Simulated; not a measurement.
Run report: TlGe, geometry relaxation (part 1 of 2)

System: TlGe (P4/nmm, 4 atoms in the cell).
Method: DFT PBE, scalar-relativistic, plane waves, PAW, no spin polarisation.

The structure was made by swapping elements on the sites of another compound; it need not be a known phase. It belongs to a series of runs on one base structure; here: litharge type (P4/nmm, No. 129). Figures and captions count atoms from 1; the log counts them from 0 in places.

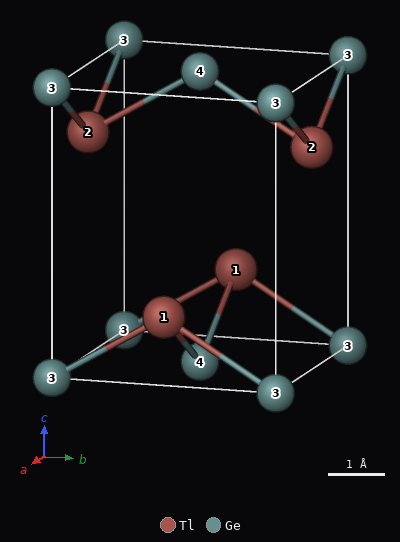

Fig. 1: The input geometry (ball-and-stick view of the cell of the calculation, seen slightly off an axis; atoms are numbered from 1 in the order of the input).

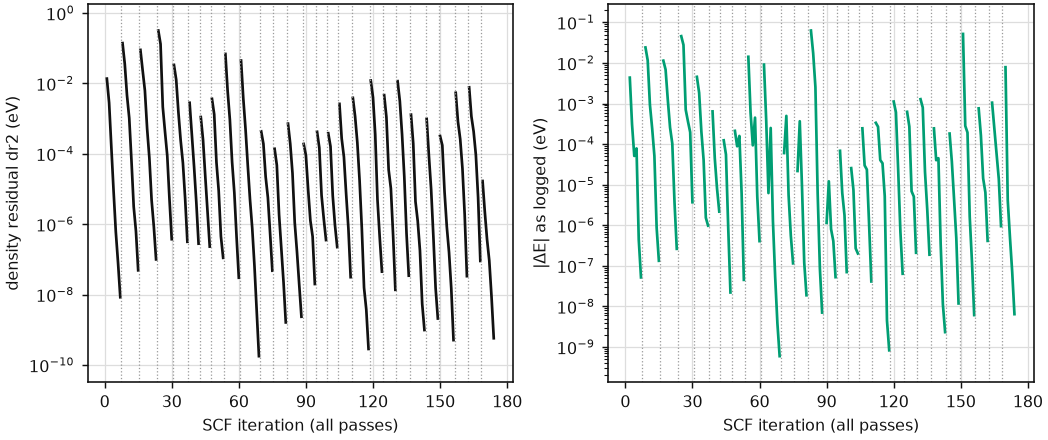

Fig. 2: Convergence of the self-consistent field: density residual dr2 and size of the energy change against the SCF iteration. The dotted lines part the SCF passes of the relaxation: geometry steps, rejected trials and re-solves on a re-selected basis. The 27 passes take 5 to 9 iterations each, 174 in all.

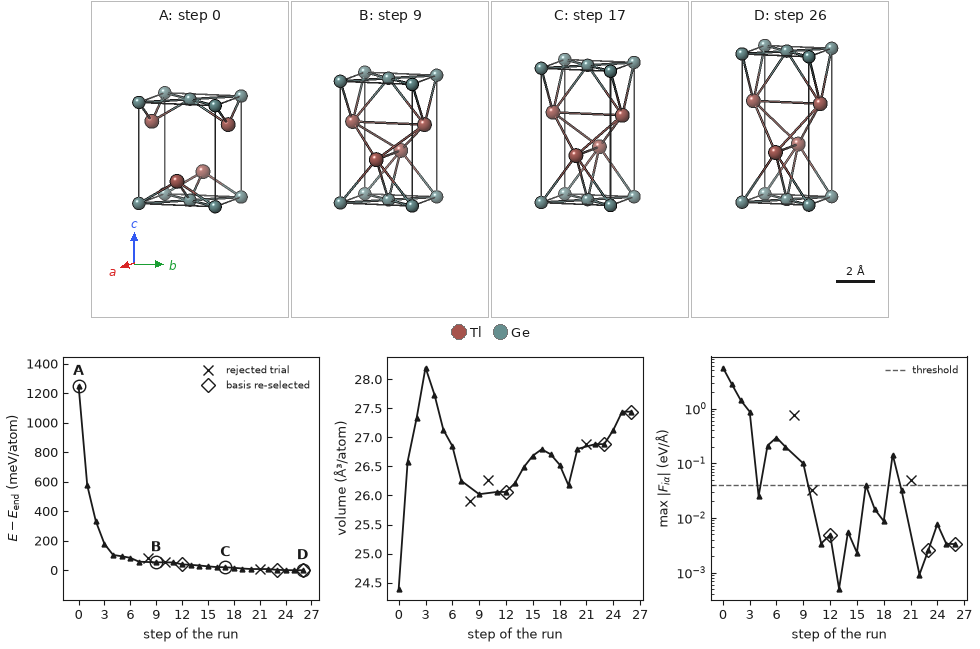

Fig. 3: Frames of the relaxation (ball-and-stick view of the cell of the calculation, seen slightly off an axis) above the curves, on which the letters mark them (the first geometry is step 0 here and step 1 in the log).

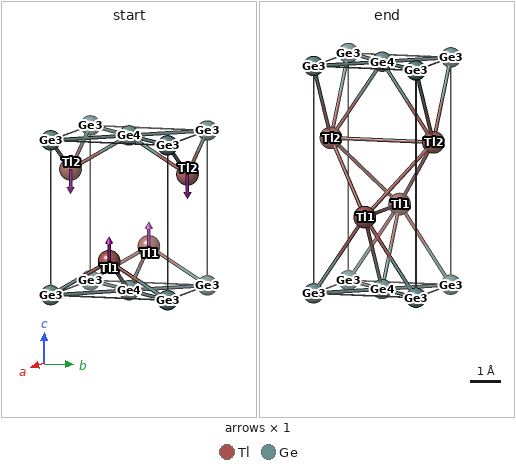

Fig. 4: Before (left) and after (right) the relaxation, at one scale (ball-and-stick view of the cell of the calculation, seen slightly off an axis). The pink arrows give the displacements (without the part carried along by the change of the cell), at true length. After 23 geometry steps the energy has fallen by 1249 meV per atom. The largest force component goes from 5.6 to 0.0033 eV/Å. Pressure: 28.92 GPa at the start and −0.01 GPa at the end. The line search rejected the trial steps at points 8, 10, 21 (counted from 0) and went back. 2 further SCFs at an unchanged geometry re-selected the plane-wave basis for the new cell. The largest moves relative to the cell, 0.87 Å, are those of Tl1 and Tl2. Ge stays in place. The drawn cell changes as follows: a = b 4.258 → 3.728 Å (−12.5 %), c 5.381 → 7.899 Å (+46.8 %); the volume changes by +12.5 %. Among the contacts that change: Tl1–Ge3 2.477 → 3.301 Å, Tl1–Tl2 4.147 → 3.599 Å, Tl1–Tl1 4.258 → 3.728 Å, Ge3–Ge4 3.011 → 2.636 Å. Among the angles that change: Ge3–Tl1–Ge3 118.6° → 68.8°, Ge3–Tl1–Ge4 74.9° → 47.1°. The space group stays P4/nmm (No. 129). The energy change given includes the shifts at the re-selections in mid-walk, which come without any move. A last SCF at the same geometry on a re-selected plane-wave basis shifts the energy by −0.1 meV per atom. (Atoms are counted from 1 in the order of the input.)

The input and output of the run follow.

### Input file
```yaml
crystal:
  lattice:
    - [4.258489839, 0.0, 0.0]
    - [0.0, 4.258489839, 0.0]
    - [0.0, 0.0, 5.380972215]
  atoms:
    - { symbol: Tl, position: [0.0, 0.5, 0.2351] }
    - { symbol: Tl, position: [0.5, 0.0, 0.7649] }
    - { symbol: Ge, position: [0.0, 0.0, 0.0] }
    - { symbol: Ge, position: [0.5, 0.5, 0.0] }
basis:
  ecutwfc: 420
kpoints:
  mp_grid: { grid: [4, 4, 4] }
hamiltonian:
  xc: pbe
scf:
  occupations: { method: gaussian, width: 0.1 }
  lower_state_search: "off"
output:
  forces: true
  stress: true
  eigenvalues: true
relax:
  adjacent_minimum: "off"
  f_tol: 0.04
  max_steps: 70
  cell: { stress_tol: 0.4 }
```

Command:
```bash
dft run input.yaml --threads 1 --pin off --max-ram 2560MiB --backend cpu --events-out ev --progress --plain --runs-dir out
```

### Log
```
Engine: dft, x86_64-unknown-linux-gnu
Pseudopotentials: kind: paw
Pseudopotential: Tl, paw, valence charge 13, recommended cutoff 420 eV (normal), Tl.paw
Pseudopotential: Ge, paw, valence charge 14, recommended cutoff 420 eV (normal), Ge.paw
Functional definition: PBE
  parameter kappa = 0.804
  parameter beta = 0.06672455060314922
  exchange = pbe_x(kappa = kappa, mu = beta*pi^2/3)
  correlation = pbe_c(beta = beta)
Crystal: 4 atoms, lattice volume = 97.583 Å³
Basis set: ecut = 420 eV, 1913 PW (Γ), exchange–correlation on 60×60×72 points (8 copies of the dense FFT grid, shifted against one another)
Bands: 33, of which v1, the nominal top of the filled ones, is band 27 counted from 1 (26 counted from 0)
Symmetry: 16 space group operations
Space group: P4/nmm (ITA 129), of the structure as read, at distance tolerance 4.6e-5 Å
k-points: 18 of 64
Non-local potential: Tl, projectors of the file, l = 0: 2, l = 1: 2, l = 2: 2, l = 3: 1
Non-local potential: Ge, projectors of the file, l = 0: 2, l = 1: 2, l = 2: 3, l = 3: 1
PAW form: soft (Blöchl's): semilocal exchange-correlation on the pseudo side does not see the compensation charge
PAW one-centre angular grid: Tl, 590 points (default); XC on 64 Gauss nodes
PAW one-centre angular grid: Ge, 590 points (default); XC on 64 Gauss nodes
Initial density: superposition of atomic densities (neutral atoms: chi_scale 0, normalization atom), corrected by the library's trained network
Initial wavefunctions: pseudopotential atomic-orbital guess
Functional: x = pbe(κ = 0.804, μ = 0.2195149727645171), c = pbe(β = 0.06672455060314922)
SCF iter   1: F=—  HF=-31472.571889 eV  |F-HF|=—  |Δ(HF+E_count)|=         —  Δρ=3.05e-3  dr2=1.37e-2  ethr=1.77e-3  ⟨swp⟩=6.4  Hψ=2600  notcnv=0  defer=1
preconditioner: auto → Resta (q_TF=auto, 2.472 Å⁻¹)  ε∞=3.2  [insulator: Δε(μ)=0.307 eV  Ē_g=18.654 eV  σ=0.100 eV  W_gap=0.77  n_scr=28 (ndim 8)  ℏωp=27.6 eV  f_vac=0.041  D(μ)=0.65/eV (n_scr^D=0)  ε∞_Penn≈3.2]
SCF iter   2: F=—  HF=-31472.567538 eV  |F-HF|=—  |Δ(HF+E_count)|=   4.35e-3  Δρ=1.50e-3  dr2=2.83e-3  ethr=2.54e-5  ⟨swp⟩=2.2  Hψ=876  notcnv=0  defer=1
SCF iter   3: F=—  HF=-31472.567233 eV  |F-HF|=—  |Δ(HF+E_count)|=   3.06e-4  Δρ=3.26e-4  dr2=1.54e-4  ethr=5.25e-6  ⟨swp⟩=2.1  Hψ=739  notcnv=0  defer=1
SCF iter   4: F=—  HF=-31472.567284 eV  |F-HF|=—  |Δ(HF+E_count)|=   5.10e-5  Δρ=8.74e-5  dr2=8.73e-6  ethr=2.86e-7  ⟨swp⟩=2.0  Hψ=870  notcnv=0  defer=1
SCF iter   5: F=—  HF=-31472.567362 eV  |F-HF|=—  |Δ(HF+E_count)|=   7.83e-5  Δρ=2.22e-5  dr2=6.04e-7  ethr=1.62e-8  ⟨swp⟩=2.2  Hψ=1019  notcnv=0  defer=1
SCF iter   6: F=—  HF=-31472.567363 eV  |F-HF|=—  |Δ(HF+E_count)|=   4.43e-7  Δρ=1.11e-5  dr2=7.94e-8  ethr=1.85e-10  ⟨swp⟩=9.2  Hψ=2892  notcnv=0
SCF iter   7: F=-31472.567363 eV  HF=-31472.567363 eV  |F-HF|=1.26e-8  |Δ(HF+E_count)|=   5.18e-8  Δρ=2.99e-6  dr2=8.41e-9  ethr=1.47e-10  ⟨swp⟩=4.2  Hψ=2144  notcnv=0
SCF 1 converged in 7 iterations: F = -31472.567363 eV  dr2 = 8.41e-9
  greatest PAW one-centre occupation: 0.998 electrons in one spin orbital (limit 2), on the Ge atom at site 3 (counted from 0), in its partial waves of l = 2
relax step   1: F+E_penalty+E_count = -31472.56736264 eV  Δ(F+E_penalty+E_count) = +0.000e0 eV  max|allowed force component| = 5.631e0 eV/Å  Δτ_max = 0.0000 Å  P = +28.923 GPa  Ω = 97.583 Å³  (7 SCF iters, dr2 threshold 1.00e-7 eV, accepted)
Crystal: 4 atoms, lattice volume = 106.340 Å³
Basis set: ecut = 420 eV, 2083 PW (Γ), exchange–correlation on 60×60×72 points (8 copies of the dense FFT grid, shifted against one another)
Initial density: handed on by an earlier stage of this run
Initial wavefunctions: those handed on with the density
iter 1 solved again at ethr=2.60e-4 eV; its pass at ethr=3.10e-3 eV (dr2=1.40e-1 eV) is discarded
SCF iter   1: F=—  HF=-31475.296716 eV  |F-HF|=—  |Δ(HF+E_count)|=         —  Δρ=1.17e-2  dr2=1.40e-1  ethr=2.60e-4  ⟨swp⟩=1.2  Hψ=3133  notcnv=0
preconditioner: auto → LDOS  [insulator: Δε(μ)=0.204 eV  Ē_g=18.012 eV  σ=0.100 eV  W_gap=0.76  n_scr=28 (ndim 8)  ℏωp=26.5 eV  f_vac=0.026  D(μ)=2.74/eV (n_scr^D=18)  ε∞_Penn≈3.2  β→1.0]
SCF iter   2: F=—  HF=-31475.272622 eV  |F-HF|=—  |Δ(HF+E_count)|=   2.41e-2  Δρ=6.61e-3  dr2=3.61e-2  ethr=2.60e-4  ⟨swp⟩=2.0  Hψ=1005  notcnv=0
SCF iter   3: F=—  HF=-31475.261011 eV  |F-HF|=—  |Δ(HF+E_count)|=   1.16e-2  Δρ=1.42e-3  dr2=4.58e-3  ethr=6.69e-5  ⟨swp⟩=2.0  Hψ=907  notcnv=0
SCF iter   4: F=—  HF=-31475.260083 eV  |F-HF|=—  |Δ(HF+E_count)|=   9.28e-4  Δρ=6.43e-4  dr2=1.04e-3  ethr=8.48e-6  ⟨swp⟩=2.1  Hψ=902  notcnv=0
SCF iter   5: F=—  HF=-31475.259839 eV  |F-HF|=—  |Δ(HF+E_count)|=   2.44e-4  Δρ=2.02e-4  dr2=6.38e-5  ethr=1.93e-6  ⟨swp⟩=2.0  Hψ=901  notcnv=0
SCF iter   6: F=—  HF=-31475.259890 eV  |F-HF|=—  |Δ(HF+E_count)|=   5.10e-5  Δρ=5.63e-5  dr2=3.14e-6  ethr=1.18e-7  ⟨swp⟩=2.0  Hψ=1085  notcnv=0
SCF iter   7: F=—  HF=-31475.259889 eV  |F-HF|=—  |Δ(HF+E_count)|=   8.73e-7  Δρ=1.98e-5  dr2=6.37e-7  ethr=7.41e-10  ⟨swp⟩=6.2  Hψ=2708  notcnv=0
SCF iter   8: F=-31475.259890 eV  HF=-31475.259890 eV  |F-HF|=3.25e-8  |Δ(HF+E_count)|=   1.33e-7  Δρ=6.13e-6  dr2=4.89e-8  ethr=7.41e-10  ⟨swp⟩=5.0  Hψ=2350  notcnv=0
SCF 2 converged in 8 iterations: F = -31475.259890 eV  dr2 = 4.89e-8
relax step   2: F+E_penalty+E_count = -31475.25988957 eV  Δ(F+E_penalty+E_count) = -2.693e0 eV  max|allowed force component| = 2.795e0 eV/Å  Δτ_max = 0.1950 Å  P = +11.370 GPa  Ω = 106.340 Å³  energy of the carried Pulay correction = -3.161e-3 eV  (8 SCF iters, dr2 threshold 4.00e-7 eV, accepted)
[... from here on the SCF iterations and repeated set-up lines of each step are left out, up to the last step ...]
SCF 3 converged in 8 iterations: F = -31476.237547 eV  dr2 = 1.00e-7
relax step   3: F+E_penalty+E_count = -31476.23754664 eV  Δ(F+E_penalty+E_count) = -9.777e-1 eV  max|allowed force component| = 1.421e0 eV/Å  Δτ_max = 0.1966 Å  P = +4.521 GPa  Ω = 109.313 Å³  energy of the carried Pulay correction = -4.174e-3 eV  (8 SCF iters, dr2 threshold 4.00e-7 eV, accepted)
SCF 4 converged in 7 iterations: F = -31476.852297 eV  dr2 = 3.75e-7
relax step   4: F+E_penalty+E_count = -31476.85229729 eV  Δ(F+E_penalty+E_count) = -6.148e-1 eV  max|allowed force component| = 8.786e-1 eV/Å  Δτ_max = 0.2000 Å  P = -0.199 GPa  Ω = 112.809 Å³  energy of the carried Pulay correction = -5.329e-3 eV  (7 SCF iters, dr2 threshold 4.00e-7 eV, accepted)
SCF 5 converged in 7 iterations: F = -31477.149329 eV  dr2 = 3.17e-7
relax step   5: F+E_penalty+E_count = -31477.14932907 eV  Δ(F+E_penalty+E_count) = -2.970e-1 eV  max|allowed force component| = 2.518e-2 eV/Å  Δτ_max = 0.1954 Å  P = -1.910 GPa  Ω = 110.950 Å³  energy of the carried Pulay correction = -4.720e-3 eV  (7 SCF iters, dr2 threshold 4.00e-7 eV, accepted)
SCF 6 converged in 5 iterations: F = -31477.184542 eV  dr2 = 2.80e-7
relax step   6: F+E_penalty+E_count = -31477.18454175 eV  Δ(F+E_penalty+E_count) = -3.521e-2 eV  max|allowed force component| = 2.109e-1 eV/Å  Δτ_max = 0.0559 Å  P = -1.467 GPa  Ω = 108.517 Å³  energy of the carried Pulay correction = -3.906e-3 eV  (5 SCF iters, dr2 threshold 4.00e-7 eV, accepted)
SCF 7 converged in 5 iterations: F = -31477.227949 eV  dr2 = 2.31e-7
relax step   7: F+E_penalty+E_count = -31477.22794944 eV  Δ(F+E_penalty+E_count) = -4.341e-2 eV  max|allowed force component| = 2.956e-1 eV/Å  Δτ_max = 0.0007 Å  P = -1.197 GPa  Ω = 107.405 Å³  energy of the carried Pulay correction = -3.528e-3 eV  (5 SCF iters, dr2 threshold 4.00e-7 eV, accepted)
SCF 8 converged in 6 iterations: F = -31477.332458 eV  dr2 = 1.11e-7
relax step   8: F+E_penalty+E_count = -31477.33245790 eV  Δ(F+E_penalty+E_count) = -1.045e-1 eV  max|allowed force component| = 2.000e-1 eV/Å  Δτ_max = 0.0614 Å  P = -0.436 GPa  Ω = 105.011 Å³  energy of the carried Pulay correction = -2.699e-3 eV  (6 SCF iters, dr2 threshold 4.00e-7 eV, accepted)
SCF 9 converged in 7 iterations: F = -31477.224953 eV  dr2 = 3.02e-8
relax step   9: F+E_penalty+E_count = -31477.22495345 eV  Δ(F+E_penalty+E_count) = +1.075e-1 eV  max|allowed force component| = 7.679e-1 eV/Å  Δτ_max = 0.1952 Å  P = +2.015 GPa  Ω = 103.627 Å³  energy of the carried Pulay correction = -2.211e-3 eV  (7 SCF iters, dr2 threshold 4.00e-7 eV, rejected (line search))
SCF 10 converged in 9 iterations: F = -31477.349079 eV  dr2 = 1.78e-10
relax step  10: F+E_penalty+E_count = -31477.34907875 eV  Δ(F+E_penalty+E_count) = -1.662e-2 eV  max|allowed force component| = 9.916e-2 eV/Å  Δτ_max = 0.0637 Å  P = +0.189 GPa  Ω = 104.089 Å³  energy of the carried Pulay correction = -2.375e-3 eV  (9 SCF iters, accepted)
SCF 11 converged in 6 iterations: F = -31477.347415 eV  dr2 = 4.78e-8
relax step  11: F+E_penalty+E_count = -31477.34741471 eV  Δ(F+E_penalty+E_count) = +1.664e-3 eV  max|allowed force component| = 3.303e-2 eV/Å  Δτ_max = 0.0096 Å  P = -0.516 GPa  Ω = 105.072 Å³  energy of the carried Pulay correction = -2.721e-3 eV  (6 SCF iters, dr2 threshold 4.00e-7 eV, rejected (line search))
SCF 12 converged in 6 iterations: F = -31477.351938 eV  dr2 = 1.62e-9
relax step  12: F+E_penalty+E_count = -31477.35193832 eV  Δ(F+E_penalty+E_count) = -2.860e-3 eV  max|allowed force component| = 3.406e-3 eV/Å  Δτ_max = 0.0123 Å  P = -0.049 GPa  Ω = 104.242 Å³  energy of the carried Pulay correction = -2.429e-3 eV  (6 SCF iters, accepted)
SCF 13 converged in 7 iterations: F = -31477.404623 eV  dr2 = 2.35e-9
relax step  13: F+E_penalty+E_count = -31477.40462291 eV  Δ(F+E_penalty+E_count) = -5.268e-2 eV  max|allowed force component| = 4.911e-3 eV/Å  Δτ_max = 0.0000 Å  P = +0.755 GPa  Ω = 104.242 Å³  stress off target by 2.11e0 GPa  SCF on the basis re-selected at this cell (its energy is not comparable with the rows above)  (7 SCF iters)
SCF 14 converged in 6 iterations: F = -31477.417366 eV  dr2 = 2.00e-8
relax step  14: F+E_penalty+E_count = -31477.41736621 eV  Δ(F+E_penalty+E_count) = -1.274e-2 eV  max|allowed force component| = 5.095e-4 eV/Å  Δτ_max = 0.0088 Å  P = +0.633 GPa  Ω = 104.847 Å³  energy of the carried Pulay correction = -1.356e-4 eV  (6 SCF iters, dr2 threshold 4.00e-7 eV, accepted)
SCF 15 converged in 5 iterations: F = -31477.435491 eV  dr2 = 3.55e-7
relax step  15: F+E_penalty+E_count = -31477.43549147 eV  Δ(F+E_penalty+E_count) = -1.813e-2 eV  max|allowed force component| = 5.545e-3 eV/Å  Δτ_max = 0.0093 Å  P = +0.398 GPa  Ω = 105.952 Å³  energy of the carried Pulay correction = -3.992e-4 eV  (5 SCF iters, dr2 threshold 4.00e-7 eV, accepted)
SCF 16 converged in 5 iterations: F = -31477.458892 eV  dr2 = 2.24e-7
relax step  16: F+E_penalty+E_count = -31477.45889186 eV  Δ(F+E_penalty+E_count) = -2.340e-2 eV  max|allowed force component| = 2.324e-3 eV/Å  Δτ_max = 0.0140 Å  P = +0.190 GPa  Ω = 106.736 Å³  energy of the carried Pulay correction = -5.826e-4 eV  (5 SCF iters, dr2 threshold 4.00e-7 eV, accepted)
SCF 17 converged in 6 iterations: F = -31477.477719 eV  dr2 = 3.13e-8
relax step  17: F+E_penalty+E_count = -31477.47771872 eV  Δ(F+E_penalty+E_count) = -1.883e-2 eV  max|allowed force component| = 3.978e-2 eV/Å  Δτ_max = 0.0230 Å  P = +0.018 GPa  Ω = 107.181 Å³  energy of the carried Pulay correction = -6.662e-4 eV  (6 SCF iters, dr2 threshold 4.00e-7 eV, accepted)
SCF 18 converged in 8 iterations: F = -31477.483576 eV  dr2 = 2.85e-10
relax step  18: F+E_penalty+E_count = -31477.48357644 eV  Δ(F+E_penalty+E_count) = -5.858e-3 eV  max|allowed force component| = 1.438e-2 eV/Å  Δτ_max = 0.0012 Å  P = -0.038 GPa  Ω = 106.838 Å³  energy of the carried Pulay correction = -5.543e-4 eV  (8 SCF iters, accepted)
SCF 19 converged in 6 iterations: F = -31477.497124 eV  dr2 = 4.50e-8
relax step  19: F+E_penalty+E_count = -31477.49712434 eV  Δ(F+E_penalty+E_count) = -1.355e-2 eV  max|allowed force component| = 8.746e-3 eV/Å  Δτ_max = 0.0067 Å  P = +0.106 GPa  Ω = 106.126 Å³  energy of the carried Pulay correction = -3.363e-4 eV  (6 SCF iters, dr2 threshold 4.00e-7 eV, accepted)
SCF 20 converged in 6 iterations: F = -31477.517730 eV  dr2 = 1.37e-8
relax step  20: F+E_penalty+E_count = -31477.51773019 eV  Δ(F+E_penalty+E_count) = -2.061e-2 eV  max|allowed force component| = 1.444e-1 eV/Å  Δτ_max = 0.0124 Å  P = +1.083 GPa  Ω = 104.695 Å³  energy of the carried Pulay correction = +7.295e-5 eV  (6 SCF iters, dr2 threshold 4.00e-7 eV, accepted)
SCF 21 converged in 6 iterations: F = -31477.531223 eV  dr2 = 3.45e-8
relax step  21: F+E_penalty+E_count = -31477.53122255 eV  Δ(F+E_penalty+E_count) = -1.349e-2 eV  max|allowed force component| = 3.183e-2 eV/Å  Δτ_max = 0.0301 Å  P = +0.115 GPa  Ω = 107.204 Å³  energy of the carried Pulay correction = -5.613e-4 eV  (6 SCF iters, dr2 threshold 4.00e-7 eV, accepted)
SCF 22 converged in 7 iterations: F = -31477.527981 eV  dr2 = 9.85e-10
relax step  22: F+E_penalty+E_count = -31477.52798089 eV  Δ(F+E_penalty+E_count) = +3.242e-3 eV  max|allowed force component| = 4.844e-2 eV/Å  Δτ_max = 0.0007 Å  P = -0.016 GPa  Ω = 107.572 Å³  energy of the carried Pulay correction = -6.825e-4 eV  (7 SCF iters, rejected (line search))
SCF 23 converged in 6 iterations: F = -31477.531901 eV  dr2 = 2.09e-9
relax step  23: F+E_penalty+E_count = -31477.53190079 eV  Δ(F+E_penalty+E_count) = -6.782e-4 eV  max|allowed force component| = 9.235e-4 eV/Å  Δτ_max = 0.0021 Å  P = -0.006 GPa  Ω = 107.536 Å³  energy of the carried Pulay correction = -6.580e-4 eV  (6 SCF iters, accepted)
SCF 24 converged in 7 iterations: F = -31477.553079 eV  dr2 = 5.09e-10
relax step  24: F+E_penalty+E_count = -31477.55307916 eV  Δ(F+E_penalty+E_count) = -2.118e-2 eV  max|allowed force component| = 2.594e-3 eV/Å  Δτ_max = 0.0000 Å  P = +0.347 GPa  Ω = 107.536 Å³  stress off target by 1.00e0 GPa  SCF on the basis re-selected at this cell (its energy is not comparable with the rows above)  (7 SCF iters)
SCF 25 converged in 6 iterations: F = -31477.560255 eV  dr2 = 3.34e-8
relax step  25: F+E_penalty+E_count = -31477.56025523 eV  Δ(F+E_penalty+E_count) = -7.176e-3 eV  max|allowed force component| = 7.734e-3 eV/Å  Δτ_max = 0.0152 Å  P = +0.197 GPa  Ω = 108.492 Å³  energy of the carried Pulay correction = -2.084e-4 eV  (6 SCF iters, dr2 threshold 4.00e-7 eV, accepted)
SCF 26 converged in 6 iterations: F = -31477.563468 eV  dr2 = 9.04e-8
relax step  26: F+E_penalty+E_count = -31477.56346763 eV  Δ(F+E_penalty+E_count) = -3.212e-3 eV  max|allowed force component| = 3.364e-3 eV/Å  Δτ_max = 0.0197 Å  P = -0.007 GPa  Ω = 109.770 Å³  energy of the carried Pulay correction = -5.051e-4 eV  (6 SCF iters, dr2 threshold 4.00e-7 eV, accepted)
Basis set: ecut = 420 eV, 2123 PW (Γ), exchange–correlation on 50×50×108 points (8 copies of the dense FFT grid, shifted against one another)
iter 1 solved again at ethr=1.65e-7 eV; its pass at ethr=3.10e-3 eV (dr2=8.89e-5 eV) is discarded
```

Run time: the PBE cell relaxation behind this (4 atoms in its input) took 56 s of wall time on one thread of Intel Xeon 6975P-C (Granite Rapids), with a peak memory of 0.46 GiB. The host was shared, so the time is rough. The program was a development build.
